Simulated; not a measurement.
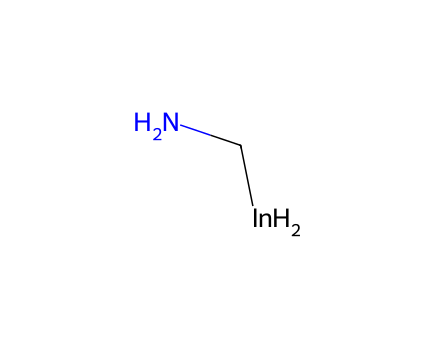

Figure made from data computed with an electronic-structure code.

Q: Write the SMILES.

A: N[CH2][InH2]

Q: What is the molecular formula?

A: CH6InN.

Q: An optimisation with PBE0-D4/def2-TZVP gave a structure of which point group?

A: C1.

Run time: the PBE0-D4/def2-TZVP relaxation behind this (9 atoms in its input) took 44 s of wall time on 2 threads of AMD EPYC 7R13. The host was shared with other jobs. The program was a development build.
